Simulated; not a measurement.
Geometry relaxation of BH3ClF

System: BH3ClF.
Method: RKS r2SCAN-D4/def2-SVP.

It belongs to a series of runs on one base structure; here: end point A relaxed. Figures and captions count atoms from 1; the log counts them from 0 in places.

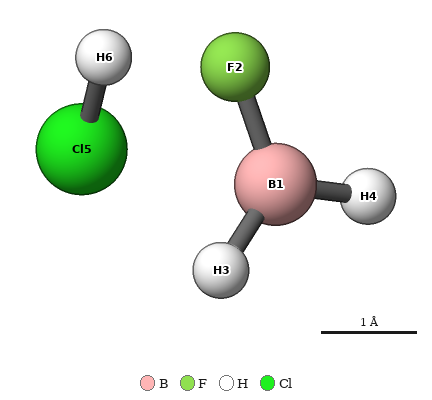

**Figure 1.** The structure as given in the input (ball-and-stick view, seen at a tilt; atoms are numbered from 1 in the order of the input).

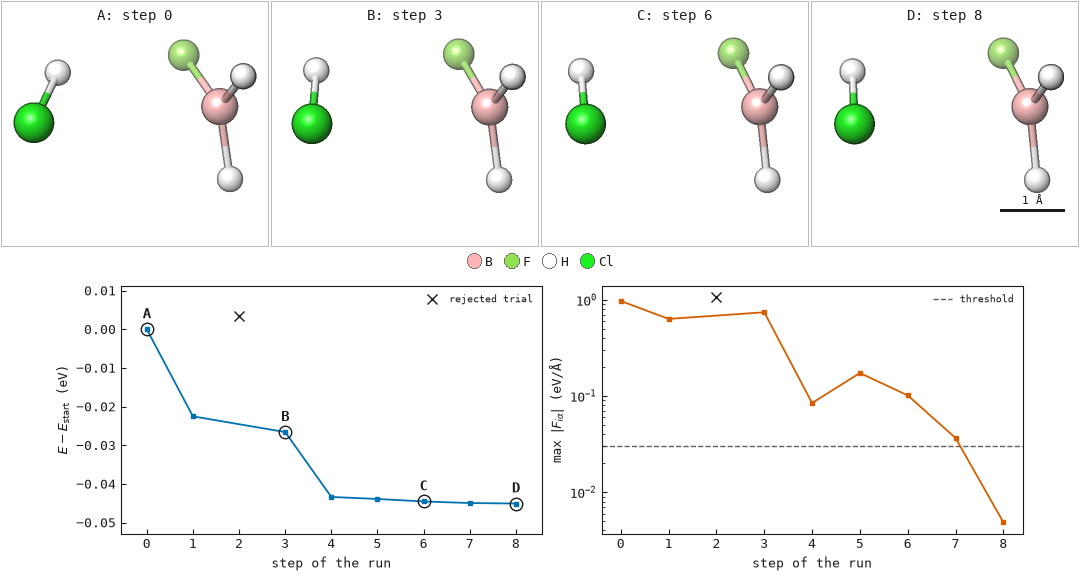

**Figure 2.** Frames of the relaxation (ball-and-stick view, seen at a tilt) above the curves, on which the letters mark them (the first geometry is step 0 here and step 1 in the log).

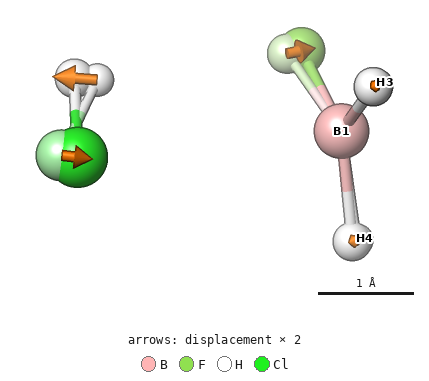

**Figure 3.** Start (faint) and end (solid) with the displacements as orange arrows, magnified 2 times (ball-and-stick view, seen at a tilt). The two geometries are laid on each other by the best rigid fit. The atom that moves furthest after the best rigid fit is H6 (0.24 Å). By element the largest moves are H 0.24 Å, Cl 0.17 Å, F 0.17 Å. B stays in place. Among the contacts that change: Cl5–H6 1.331 → 1.289 Å. After 8 geometry steps the energy has fallen by 0.045 eV. Largest force component: 0.98 eV/Å at the start, 0.0049 eV/Å at the end. The line search rejected the trial step at point 2 (counted from 0) and went back. (Atoms are counted from 1 in the order of the input.)

The input and output of the run follow.

## The input
```yaml
crystal:
  periodic: [false, false, false]
  atoms:
    - { symbol: B, position_ang: [-0.006708, 0.263266, -0.032081] }
    - { symbol: F, position_ang: [-0.007757, 0.434923, 1.28523] }
    - { symbol: H, position_ang: [1.062079, 0.252801, -0.590757] }
    - { symbol: H, position_ang: [-1.076565, 0.195236, -0.585168] }
    - { symbol: Cl, position_ang: [0.0957, -2.637035, 0.935462] }
    - { symbol: H, position_ang: [0.070551, -1.623891, 1.798914] }
basis:
  gaussian: { orbitals: def2-SVP }
hamiltonian:
  xc: r2scan
  dispersion: d4
relax:
  f_tol: 0.03
  max_steps: 50
```

Launch command:
```bash
dft run input.yaml --threads 1 --pin off --max-ram 2048MiB --backend cpu --events-out ev --progress --plain --runs-dir out
```

## What the program printed
```
The last accepted step is kept in [file] (removed where the run ends without a failure and the disk answers)
Engine: dft, aarch64-unknown-linux-gnu
Functional definition: r2SCAN
  parameter k0 = 0.174
  parameter k1 = 0.065
  parameter a1 = 4.9479
  exchange = r2scan_x(k0 = k0, k1 = k1, a1 = a1)
  correlation = r2scan_c
671 factors; their error is unknown
mean field evaluation 1: about -15955.6004 eV, gradient 2.2e1 eV
mean field evaluation 2: about -15955.3457 eV, gradient 2.8e1 eV
mean field evaluation 4: about -15956.4974 eV, gradient 6.7e-1 eV
mean field evaluation 8: about -15956.4710 eV, gradient 6.6e-2 eV
mean field -15956.47096297 eV, -586.3894922046 hartree, gradient 4.8e-5 eV, S^2 0.000000; 0 other end points of the search recorded, 0 dependent functions left out
the calculation of the forces begins
reference -15956.47097052 eV, -586.3894924820 hartree; 17, 17 occupied and 44, 44 virtual orbitals, 671 factors
relax step   1: F+E_penalty+E_count = -15956.48739919 eV  Δ(F+E_penalty+E_count) = +0.000e0 eV  max|allowed force component| = 9.761e-1 eV/Å  Δτ_max = 0.0000 Å  (22 SCF iters, accepted)
these checks for a lower state are left out or cut short: starts, cluster_reference, orbital_swaps, neighbouring_geometries, increment
671 factors; their error is unknown
mean field evaluation 16: about -15956.5225 eV, gradient 1.6e-1 eV
mean field -15956.49342683 eV, -586.3903177362 hartree, gradient 1.3e-5 eV, S^2 0.000000; 0 other end points of the search recorded, 0 dependent functions left out
the calculation of the forces begins
reference -15956.49343442 eV, -586.3903180153 hartree; 17, 17 occupied and 44, 44 virtual orbitals, 671 factors
relax step   2: F+E_penalty+E_count = -15956.50991710 eV  Δ(F+E_penalty+E_count) = -2.252e-2 eV  max|allowed force component| = 6.351e-1 eV/Å  Δτ_max = 0.1146 Å  (28 SCF iters, accepted)
these checks for a lower state are left out or cut short: starts, cluster_reference, orbital_swaps, neighbouring_geometries, increment
671 factors; their error is unknown
mean field -15956.46727744 eV, -586.3893567640 hartree, gradient 9.4e-6 eV, S^2 0.000000; 0 other end points of the search recorded, 0 dependent functions left out
the calculation of the forces begins
reference -15956.46728514 eV, -586.3893570470 hartree; 17, 17 occupied and 44, 44 virtual orbitals, 671 factors
relax step   3: F+E_penalty+E_count = -15956.48385375 eV  Δ(F+E_penalty+E_count) = +2.606e-2 eV  max|allowed force component| = 1.079e0 eV/Å  Δτ_max = 0.1472 Å  (28 SCF iters, rejected (line search))
these checks for a lower state are left out or cut short: starts, cluster_reference, orbital_swaps, neighbouring_geometries, increment
671 factors; their error is unknown
mean field evaluation 32: about -15956.4974 eV, gradient 3.7e-5 eV
mean field -15956.49744420 eV, -586.3904653719 hartree, gradient 1.5e-5 eV, S^2 0.000000; 0 other end points of the search recorded, 0 dependent functions left out
the calculation of the forces begins
reference -15956.49745184 eV, -586.3904656527 hartree; 17, 17 occupied and 44, 44 virtual orbitals, 671 factors
relax step   4: F+E_penalty+E_count = -15956.51398807 eV  Δ(F+E_penalty+E_count) = -4.071e-3 eV  max|allowed force component| = 7.446e-1 eV/Å  Δτ_max = 0.0718 Å  (27 SCF iters, accepted)
these checks for a lower state are left out or cut short: starts, cluster_reference, orbital_swaps, neighbouring_geometries, increment
671 factors; their error is unknown
mean field -15956.51415452 eV, -586.3910794647 hartree, gradient 1.1e-5 eV, S^2 0.000000; 0 other end points of the search recorded, 0 dependent functions left out
the calculation of the forces begins
reference -15956.51416218 eV, -586.3910797465 hartree; 17, 17 occupied and 44, 44 virtual orbitals, 671 factors
relax step   5: F+E_penalty+E_count = -15956.53076616 eV  Δ(F+E_penalty+E_count) = -1.678e-2 eV  max|allowed force component| = 8.468e-2 eV/Å  Δτ_max = 0.1000 Å  (28 SCF iters, accepted)
these checks for a lower state are left out or cut short: starts, cluster_reference, orbital_swaps, neighbouring_geometries, increment
671 factors; their error is unknown
mean field -15956.51470343 eV, -586.3910996367 hartree, gradient 1.8e-5 eV, S^2 0.000000; 0 other end points of the search recorded, 0 dependent functions left out
the calculation of the forces begins
reference -15956.51471109 eV, -586.3910999183 hartree; 17, 17 occupied and 44, 44 virtual orbitals, 671 factors
relax step   6: F+E_penalty+E_count = -15956.53129268 eV  Δ(F+E_penalty+E_count) = -5.265e-4 eV  max|allowed force component| = 1.739e-1 eV/Å  Δτ_max = 0.0149 Å  (27 SCF iters, accepted)
these checks for a lower state are left out or cut short: starts, cluster_reference, orbital_swaps, neighbouring_geometries, increment
671 factors; their error is unknown
mean field -15956.51536834 eV, -586.3911240717 hartree, gradient 1.8e-5 eV, S^2 0.000000; 0 other end points of the search recorded, 0 dependent functions left out
the calculation of the forces begins
reference -15956.51537601 eV, -586.3911243539 hartree; 17, 17 occupied and 44, 44 virtual orbitals, 671 factors
relax step   7: F+E_penalty+E_count = -15956.53193291 eV  Δ(F+E_penalty+E_count) = -6.402e-4 eV  max|allowed force component| = 1.016e-1 eV/Å  Δτ_max = 0.0196 Å  (28 SCF iters, accepted)
these checks for a lower state are left out or cut short: starts, cluster_reference, orbital_swaps, neighbouring_geometries, increment
671 factors; their error is unknown
mean field -15956.51578709 eV, -586.3911394606 hartree, gradient 1.8e-5 eV, S^2 0.000000; 0 other end points of the search recorded, 0 dependent functions left out
the calculation of the forces begins
reference -15956.51579475 eV, -586.3911397421 hartree; 17, 17 occupied and 44, 44 virtual orbitals, 671 factors
relax step   8: F+E_penalty+E_count = -15956.53234614 eV  Δ(F+E_penalty+E_count) = -4.132e-4 eV  max|allowed force component| = 3.664e-2 eV/Å  Δτ_max = 0.0340 Å  (27 SCF iters, accepted)
these checks for a lower state are left out or cut short: starts, cluster_reference, orbital_swaps, neighbouring_geometries, increment
671 factors; their error is unknown
mean field evaluation 64: about -15956.5432 eV, gradient 2.5e-1 eV
mean field -15956.51591499 eV, -586.3911441611 hartree, gradient 1.8e-5 eV, S^2 0.000000; 0 other end points of the search recorded, 0 dependent functions left out
the calculation of the forces begins
reference -15956.51592266 eV, -586.3911444429 hartree; 17, 17 occupied and 44, 44 virtual orbitals, 671 factors
relax step   9: F+E_penalty+E_count = -15956.53246569 eV  Δ(F+E_penalty+E_count) = -1.195e-4 eV  max|allowed force component| = 4.861e-3 eV/Å  Δτ_max = 0.0106 Å  (27 SCF iters, accepted)
671 factors; their error is unknown
mean field -15956.51591499 eV, -586.3911441611 hartree, gradient 1.8e-5 eV, S^2 0.000000; 1 other end points of the search recorded, 0 dependent functions left out
the calculation of the forces begins
reference -15956.51592266 eV, -586.3911444429 hartree; 17, 17 occupied and 44, 44 virtual orbitals, 671 factors
Total energy: -15956.53247335 eV, -586.3917526696 hartree
Atom 0 at    -0.005755     0.264377    -0.035251 Å, force     0.000881     0.001713     0.001847 eV/Å
Atom 1 at    -0.010602     0.598559     1.254269 Å, force    -0.000251    -0.000593    -0.004861 eV/Å
Atom 2 at     1.063436     0.208356    -0.592951 Å, force    -0.000487     0.000633     0.000804 eV/Å
Atom 3 at    -1.074104     0.139597    -0.583298 Å, force    -0.000034     0.000280     0.001104 eV/Å
Atom 4 at     0.089216    -2.499862     0.835075 Å, force    -0.000047    -0.000641     0.000670 eV/Å
Atom 5 at     0.075109    -1.825727     1.933755 Å, force    -0.000062    -0.001392     0.000435 eV/Å
Dipole moment:     0.002874    -0.045222     0.166553 e Å
```

## Trajectory as extended XYZ (Å, eV, eV/Å), 9 frames, from step=1 to step=9
```
6
Properties=species:S:1:pos:R:3:forces:R:3 step=1 energy=-15956.48740
B    -0.0067    0.2633   -0.0321   -0.0018  -0.0572  -0.2737
F    -0.0078    0.4349    1.2852   -0.0043   0.1329   0.2485
H     1.0621    0.2528   -0.5908    0.0058   0.0016   0.0014
H    -1.0766    0.1952   -0.5852   -0.0017  -0.0007   0.0053
Cl    0.0957   -2.6370    0.9355   -0.0232   0.8994   0.7401
H     0.0706   -1.6239    1.7989    0.0252  -0.9761  -0.7217
6
Properties=species:S:1:pos:R:3:forces:R:3 step=2 energy=-15956.50992
B    -0.0060    0.2440   -0.0337   -0.0082   0.3204   0.0468
F    -0.0099    0.5187    1.2738    0.0019  -0.0933  -0.0737
H     1.0623    0.2389   -0.5937    0.0153  -0.1170   0.0102
H    -1.0756    0.1783   -0.5875   -0.0078  -0.1201   0.0122
Cl    0.0929   -2.5824    0.8808   -0.0151   0.6168   0.6351
H     0.0736   -1.7121    1.8720    0.0138  -0.6069  -0.6307
6
Properties=species:S:1:pos:R:3:forces:R:3 step=3 energy=-15956.48385 accepted=F
B    -0.0071    0.2837   -0.0661    0.0115  -0.3342   0.5101
F    -0.0085    0.4696    1.2633   -0.0082   0.2258  -0.3919
H     1.0651    0.2457   -0.6184   -0.0188   0.1153  -0.0275
H    -1.0788    0.1830   -0.6118    0.0127   0.1140  -0.0265
Cl    0.0887   -2.4967    0.8546   -0.0058   0.5005   1.0151
H     0.0780   -1.8001    1.9900    0.0086  -0.6214  -1.0793
6
Properties=species:S:1:pos:R:3:forces:R:3 step=4 energy=-15956.51399
B    -0.0062    0.2554   -0.0438   -0.0016   0.1058   0.2344
F    -0.0099    0.5198    1.2686   -0.0005  -0.0110  -0.2107
H     1.0638    0.2334   -0.6008   -0.0007  -0.0351  -0.0030
H    -1.0766    0.1713   -0.5943    0.0032  -0.0374  -0.0017
Cl    0.0904   -2.5348    0.8563   -0.0105   0.5248   0.7256
H     0.0758   -1.7598    1.9257    0.0101  -0.5472  -0.7446
6
Properties=species:S:1:pos:R:3:forces:R:3 step=5 energy=-15956.53077
B    -0.0060    0.2518   -0.0330   -0.0031   0.0711  -0.0296
F    -0.0128    0.6079    1.2519    0.0008  -0.0097  -0.0351
H     1.0646    0.1979   -0.5935   -0.0430  -0.0161   0.0345
H    -1.0749    0.1342   -0.5871    0.0456  -0.0162   0.0352
Cl    0.0869   -2.4525    0.8142   -0.0001   0.0028   0.0796
H     0.0795   -1.8540    1.9591   -0.0001  -0.0318  -0.0847
6
Properties=species:S:1:pos:R:3:forces:R:3 step=6 energy=-15956.53129
B    -0.0056    0.2544   -0.0357    0.0027   0.0950   0.1739
F    -0.0120    0.6051    1.2532   -0.0005  -0.0337  -0.1178
H     1.0612    0.2029   -0.5921    0.0615  -0.0197  -0.0259
H    -1.0706    0.1337   -0.5845   -0.0643  -0.0230  -0.0257
Cl    0.0850   -2.4661    0.8201    0.0013  -0.0112   0.0268
H     0.0793   -1.8448    1.9507   -0.0006  -0.0074  -0.0313
6
Properties=species:S:1:pos:R:3:forces:R:3 step=7 energy=-15956.53193
B    -0.0059    0.2600   -0.0376    0.0024   0.0704   0.1016
F    -0.0115    0.5993    1.2526    0.0003  -0.0200  -0.0688
H     1.0611    0.2092   -0.5958    0.0455  -0.0186  -0.0123
H    -1.0717    0.1420   -0.5875   -0.0480  -0.0226  -0.0133
Cl    0.0878   -2.4826    0.8302    0.0002  -0.0080   0.0097
H     0.0774   -1.8427    1.9498   -0.0003  -0.0011  -0.0169
6
Properties=species:S:1:pos:R:3:forces:R:3 step=8 energy=-15956.53235
B    -0.0057    0.2643   -0.0330    0.0001  -0.0366  -0.0102
F    -0.0108    0.5978    1.2566    0.0005   0.0106  -0.0014
H     1.0632    0.2038   -0.5906    0.0011   0.0167   0.0033
H    -1.0736    0.1357   -0.5811   -0.0016   0.0158   0.0029
Cl    0.0892   -2.4988    0.8327   -0.0001  -0.0014   0.0048
H     0.0750   -1.8175    1.9270    0.0000  -0.0050   0.0005
6
Properties=species:S:1:pos:R:3:forces:R:3 step=9 energy=-15956.53247
B    -0.0058    0.2644   -0.0353    0.0009   0.0017   0.0018
F    -0.0106    0.5986    1.2543   -0.0003  -0.0006  -0.0049
H     1.0634    0.2084   -0.5930   -0.0005   0.0006   0.0008
H    -1.0741    0.1396   -0.5833    0.0000   0.0003   0.0011
Cl    0.0892   -2.4999    0.8351    0.0000  -0.0006   0.0007
H     0.0751   -1.8257    1.9338   -0.0001  -0.0014   0.0004
```

## Summary

```tsv
quantity	value
outcome	converged
total energy	−15956.5325 eV
mean-field energy	−15956.5159 eV
largest force (length of the vector) at the end	0.005 eV/Å
hardware	1 thread of Arm Neoverse V1, 24 GiB of memory available, shared host
wall time	26 s
peak memory	0.13 GiB
```
